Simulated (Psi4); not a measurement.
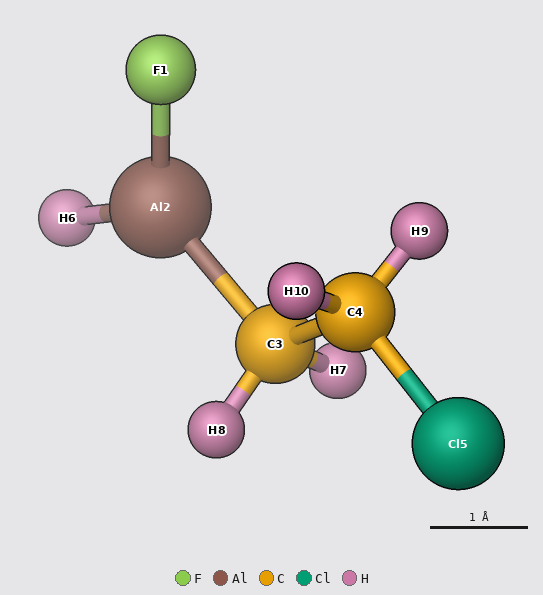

The structure (ball-and-stick view, seen at a tilt; atoms are numbered from 1 in the order of the input). Sticks mark near contacts. Bond lengths as drawn: Al–C 1.95 Å, Al–F 1.65 Å, Al–H 1.58 Å, C–C 1.51 Å, C–Cl 1.80 Å and C–H 1.09 to 1.10 Å.

## C₂H₅AlClF: energy and gradient calculation

- system: C₂H₅AlClF, SMILES [F][AlH][CH2]CCl
- method: HF/def2-SVP, RHF (Psi4 1.11)

The geometry comes from this level: PBE0-D4/def2-TZVP.

## Log
```
Psi4 1.11 release

gradient() will perform analytic gradient computation.

   => Loading Basis Set <=

    Name: DEF2-SVP
    Role: ORBITAL
    Keyword: BASIS

         ---------------------------------------------------------
                                   SCF
                              RHF Reference
                        1 Threads,   1525 MiB Core
         ---------------------------------------------------------

  ==> Geometry <==

    Molecular point group: c1
    Full point group: C1

    Geometry (in Angstrom), charge = 0, multiplicity = 1:

       Center              X                  Y                   Z               Mass
    ------------   -----------------  -----------------  -----------------  -----------------
         F           -1.820117493715     1.903321660065     0.546473934087    18.998403162730
         AL          -0.807417493715     1.036921660065     1.523473934087    26.981538530000
         C            0.372082506285    -0.274078339935     0.681673934087    12.000000000000
         C            0.261582506285    -0.377178339935    -0.816126065913    12.000000000000
         CL           1.380382506285    -1.608778339935    -1.505026065913    34.968852682000
         H           -0.864217493715     1.330821660065     3.071573934087     1.007825032230
         H            0.169782506285    -1.247778339935     1.145573934087     1.007825032230
         H            1.401782506285    -0.029078339935     0.971173934087     1.007825032230
         H           -0.734717493715    -0.676078339935    -1.139026065913     1.007825032230
         H            0.513882506285     0.557021660065    -1.316026065913     1.007825032230

  Running in c1 symmetry.

  Rotational constants: A =      0.33442  B =      0.03535  C =      0.03235 [cm^-1]
  Rotational constants: A =  10025.59607  B =   1059.74327  C =    969.82443 [MHz]
  Nuclear repulsion =  251.605844564933165

  Charge       = 0
  Multiplicity = 1
  Electrons    = 56
  Nalpha       = 28
  Nbeta        = 28

  ==> Algorithm <==

  SCF Algorithm Type is DF.
  DIIS enabled.
  MOM disabled.
  Fractional occupation disabled.
  Guess Type is HUCKEL.
  Energy threshold   = 1.00e-08
  Density threshold  = 1.00e-08
  Integral threshold = 1.00e-12

  ==> Primary Basis <==

  Basis Set: DEF2-SVP
    Blend: DEF2-SVP
    Number of shells: 49
    Number of basis functions: 103
    Number of Cartesian functions: 108
    Spherical Harmonics?: true
    Max angular momentum: 2

   => Loading Basis Set <=

    Name: (DEF2-SVP AUX)
    Role: JKFIT
    Keyword: DF_BASIS_SCF

  ==> Integral Setup <==

  DFHelper Memory: AOs need 0.047 GiB; user supplied 1.118 GiB.
  SCF_SUBTYPE=INCORE selected. In-core MEM_DF algorithm will be used.
  Using in-core AOs.

  ==> MemDFJK: Density-Fitted J/K Matrices <==

    J tasked:                   Yes
    K tasked:                   Yes
    wK tasked:                   No
    Memory [MiB]:              1144
    Algorithm:                 Core
    Schwarz Cutoff:           1E-12
    Mask sparsity (%):       5.8441
    Fitting Condition:        1E-10

   => Auxiliary Basis Set <=

  Basis Set: (DEF2-SVP AUX)
    Blend: DEF2-UNIVERSAL-JKFIT
    Number of shells: 181
    Number of basis functions: 573
    Number of Cartesian functions: 681
    Spherical Harmonics?: true
    Max angular momentum: 4

  Minimum eigenvalue in the overlap matrix is 3.3702190206E-03.
  Reciprocal condition number of the overlap matrix is 5.7304317088E-04.
    Using symmetric orthogonalization.

  ==> Pre-Iterations <==

   -------------------------------------------------------
    Irrep   Nso     Nmo     Nalpha   Nbeta   Ndocc  Nsocc
   -------------------------------------------------------
     A        103     103      28      28      28       0
   -------------------------------------------------------
    Total     103     103      28      28      28       0
   -------------------------------------------------------

  ==> Iterations <==

                           Total Energy        Delta E     RMS |[F,P]|

   @DF-RHF iter   1:  -878.18575540943141   -8.78186e+02   1.61042e-02 ADIIS/DIIS
   @DF-RHF iter   2:  -879.04123296343130   -8.55478e-01   5.67679e-03 ADIIS/DIIS
   @DF-RHF iter   3:  -879.19078629063290   -1.49553e-01   2.07864e-03 ADIIS/DIIS
   @DF-RHF iter   4:  -879.21485167839535   -2.40654e-02   2.36087e-04 ADIIS/DIIS
   @DF-RHF iter   5:  -879.21542735839137   -5.75680e-04   7.57938e-05 DIIS
   @DF-RHF iter   6:  -879.21546874883188   -4.13904e-05   2.41410e-05 DIIS
   @DF-RHF iter   7:  -879.21547399003236   -5.24120e-06   5.74478e-06 DIIS
   @DF-RHF iter   8:  -879.21547441745975   -4.27427e-07   1.49385e-06 DIIS
   @DF-RHF iter   9:  -879.21547444404587   -2.65861e-08   4.72797e-07 DIIS
   @DF-RHF iter  10:  -879.21547444728503   -3.23917e-09   1.12651e-07 DIIS
   @DF-RHF iter  11:  -879.21547444749501   -2.09980e-10   3.26692e-08 DIIS
   @DF-RHF iter  12:  -879.21547444751729   -2.22826e-11   9.43345e-09 DIIS
  Energy and wave function converged.

  ==> Post-Iterations <==

    Orbital Energies [Eh]
    ---------------------

    Doubly Occupied:

       1A   -104.765563     2A    -58.479434     3A    -26.248163
       4A    -11.298657     5A    -11.229063     6A    -10.529289
       7A     -8.004250     8A     -8.000917     9A     -8.000873
      10A     -4.914494    11A     -3.233803    12A     -3.232128
      13A     -3.229520    14A     -1.513445    15A     -1.124462
      16A     -0.984542    17A     -0.830728    18A     -0.679522
      19A     -0.652844    20A     -0.630014    21A     -0.624519
      22A     -0.581271    23A     -0.561237    24A     -0.530165
      25A     -0.502800    26A     -0.440339    27A     -0.423284
      28A     -0.407852

    Virtual:

      29A      0.062108    30A      0.104048    31A      0.146164
      32A      0.186267    33A      0.222757    34A      0.229907
      35A      0.256351    36A      0.258422    37A      0.267936
      38A      0.320074    39A      0.371029    40A      0.464281
      41A      0.505209    42A      0.535261    43A      0.547551
      44A      0.600452    45A      0.624302    46A      0.635945
      47A      0.662862    48A      0.663734    49A      0.743492
      50A      0.793603    51A      0.833509    52A      0.869559
      53A      0.870788    54A      0.899227    55A      0.900281
      56A      0.914918    57A      0.919655    58A      1.019229
      59A      1.051290    60A      1.061984    61A      1.072259
      62A      1.072688    63A      1.090172    64A      1.121373
      65A      1.141828    66A      1.232879    67A      1.285505
      68A      1.295531    69A      1.533785    70A      1.538909
      71A      1.581422    72A      1.594546    73A      1.608073
      74A      1.618324    75A      1.653261    76A      1.802750
      77A      1.884310    78A      1.928500    79A      1.988381
      80A      2.019069    81A      2.059577    82A      2.095933
      83A      2.106144    84A      2.163543    85A      2.208902
      86A      2.261231    87A      2.310677    88A      2.379611
      89A      2.392288    90A      2.488854    91A      2.688830
      92A      2.743134    93A      2.832436    94A      2.845125
      95A      3.091399    96A      3.226716    97A      3.292959
      98A      3.366357    99A      3.484642   100A      3.487767
     101A      3.554200   102A      3.594246   103A      3.902110

    Final Occupation by Irrep:
              A
    DOCC [    28 ]
    NA   [    28 ]
    NB   [    28 ]

  @DF-RHF Final Energy:  -879.21547444751729

   => Energetics <=

    Nuclear Repulsion Energy =            251.6058445649331645
    One-Electron Energy =               -1718.3362764124324258
    Two-Electron Energy =                 587.5149573999818813
    Total Energy =                       -879.2154744475172947

Computation Completed

Properties will be evaluated at   0.000000,   0.000000,   0.000000 [a0]

Properties computed using the SCF density matrix

 Multipole Moments:

 ------------------------------------------------------------------------------------
     Multipole            Electronic (a.u.)      Nuclear  (a.u.)        Total (a.u.)
 ------------------------------------------------------------------------------------

 L = 1.  Multiply by 2.5417464519 to convert [e a0] to [Debye]
 Dipole X            :         -1.7252603            1.6582731           -0.0669872
 Dipole Y            :          1.5201673           -1.3454605            0.1747068
 Dipole Z            :         -1.3034241            2.0116896            0.7082655
 Magnitude           :                                                    0.7325639

 ------------------------------------------------------------------------------------

	total time  =          2 seconds =       0.03 minutes

         ------------------------------------------------------------
                                   SCF GRAD
         ------------------------------------------------------------

  ==> Geometry <==

    Molecular point group: c1
    Full point group: C1

    Geometry (in Angstrom), charge = 0, multiplicity = 1:

       Center              X                  Y                   Z               Mass
    ------------   -----------------  -----------------  -----------------  -----------------
         F           -1.820117493715     1.903321660065     0.546473934087    18.998403162730
         AL          -0.807417493715     1.036921660065     1.523473934087    26.981538530000
         C            0.372082506285    -0.274078339935     0.681673934087    12.000000000000
         C            0.261582506285    -0.377178339935    -0.816126065913    12.000000000000
         CL           1.380382506285    -1.608778339935    -1.505026065913    34.968852682000
         H           -0.864217493715     1.330821660065     3.071573934087     1.007825032230
         H            0.169782506285    -1.247778339935     1.145573934087     1.007825032230
         H            1.401782506285    -0.029078339935     0.971173934087     1.007825032230
         H           -0.734717493715    -0.676078339935    -1.139026065913     1.007825032230
         H            0.513882506285     0.557021660065    -1.316026065913     1.007825032230

  Nuclear repulsion =  251.605844564933165

  ==> Basis Set <==

  Basis Set: DEF2-SVP
    Blend: DEF2-SVP
    Number of shells: 49
    Number of basis functions: 103
    Number of Cartesian functions: 108
    Spherical Harmonics?: true
    Max angular momentum: 2

  ==> DFJKGrad: Density-Fitted SCF Gradients <==

    Gradient:                    1
    J tasked:                  Yes
    K tasked:                  Yes
    wK tasked:                  No
    Integrals threads:           1
    Memory [MiB]:             1144
    Schwarz Cutoff:          1E-12
    Fitting Condition:       1E-10

   => Auxiliary Basis Set <=

  Basis Set: (DEF2-SVP AUX)
    Blend: DEF2-UNIVERSAL-JKFIT
    Number of shells: 181
    Number of basis functions: 573
    Number of Cartesian functions: 681
    Spherical Harmonics?: true
    Max angular momentum: 4

  -Total Gradient:
     Atom            X                  Y                   Z
    ------   -----------------  -----------------  -----------------
       1        0.001609694778    -0.001347866036     0.001654260320
       2        0.000874215148    -0.001989366307    -0.006809937962
       3       -0.001353005068     0.000614933711    -0.005300151785
       4        0.002241757952    -0.001335365855     0.006483319241
       5       -0.002494010562     0.002733742593     0.001483105984
       6       -0.000116407651     0.000539241481     0.002535746786
       7       -0.000595896060    -0.000364205244     0.000927035107
       8        0.000508806955     0.000703926143     0.000772235041
       9       -0.001707277829    -0.001129801554    -0.000675482266
      10        0.001032122326     0.001574761061    -0.001070130470

	total time  =          1 seconds =       0.02 minutes

  Variable Map:
  ----------------------------------------------------------------------------
  "CURRENT ENERGY"           =>    -879.215474447517
  "CURRENT REFERENCE ENERGY" =>    -879.215474447517
  "DD SOLVATION ENERGY"      =>       0.000000000000
  "HF KINETIC ENERGY"        =>     878.667841752096
  "HF POTENTIAL ENERGY"      =>   -1757.883316199613
  "HF TOTAL ENERGY"          =>    -879.215474447517
  "HF VIRIAL RATIO"          =>       2.000623253372
  "NUCLEAR REPULSION ENERGY" =>     251.605844564933
  "ONE-ELECTRON ENERGY"      =>   -1718.336276412432
  "PCM POLARIZATION ENERGY"  =>       0.000000000000
  "PE ENERGY"                =>       0.000000000000
  "SCF ITERATION ENERGY"     =>    -879.215474447517
  "SCF ITERATIONS"           =>      12.000000000000
  "SCF TOTAL ENERGY"         =>    -879.215474447517
  "TWO-ELECTRON ENERGY"      =>     587.514957399982

  Array Variable Map:
  ----------------------------------------------------------------------------
  "CURRENT DIPOLE"           =>      -0.066987175365 ... 0.708265534956 1 by 3
  "CURRENT GRADIENT"         =>       0.001609694778 ... -0.001070130470 10 by 3
  "HF TOTAL GRADIENT"        =>       0.001609694778 ... -0.001070130470 10 by 3
  "SCF DIPOLE"               =>      -0.066987175365 ... 0.708265534956 1 by 3
  "SCF TOTAL ENERGIES"       =>    -878.185755409431 ... -879.215474447517 1 by 12
  "SCF TOTAL GRADIENT"       =>       0.001609694778 ... -0.001070130470 10 by 3

    Psi4 run time: 0:00:03.05
```

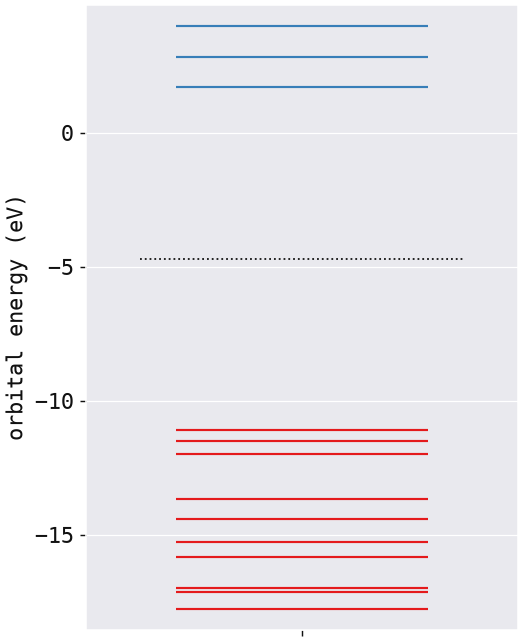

Orbital energies near the frontier; the dotted line parts filled from empty levels, and levels within 0.02 eV of each other stand side by side. Highest filled −11.10 eV, lowest empty 1.69 eV, 12.79 eV apart.

The run was set up as follows.

## The input (c2h5alclf.dat)
```
memory 1.6 GB

molecule mol {
  F     -1.799100     1.836700     0.230400
  Al    -0.786400     0.970300     1.207400
  C      0.393100    -0.340700     0.365600
  C      0.282600    -0.443800    -1.132200
  Cl     1.401400    -1.675400    -1.821100
  H     -0.843200     1.264200     2.755500
  H      0.190800    -1.314400     0.829500
  H      1.422800    -0.095700     0.655100
  H     -0.713700    -0.742700    -1.455100
  H      0.534900     0.490400    -1.632100
  units angstrom
  symmetry c1
}

set globals {
  basis def2-SVP
  reference rhf
  scf_type df
  guess huckel
}

gradient('scf')
print_variables()
```

Launch command:
```bash
psi4 -i c2h5alclf.dat -o c2h5alclf.out -n 1
```

## Results in brief

- outcome: converged
- total energy: −879.215474 hartree
- basis functions: 103
- largest force: 0.368 eV/Å
- HOMO: −11.10 eV
- LUMO: 1.69 eV
- dipole moment: 1.86 D
- hardware: 1 thread of Intel Xeon @ 3.00GHz (Skylake/Cascade Lake), 12 GiB of memory available, shared host
- wall time: 4.5 s
- peak memory: 0.26 GiB
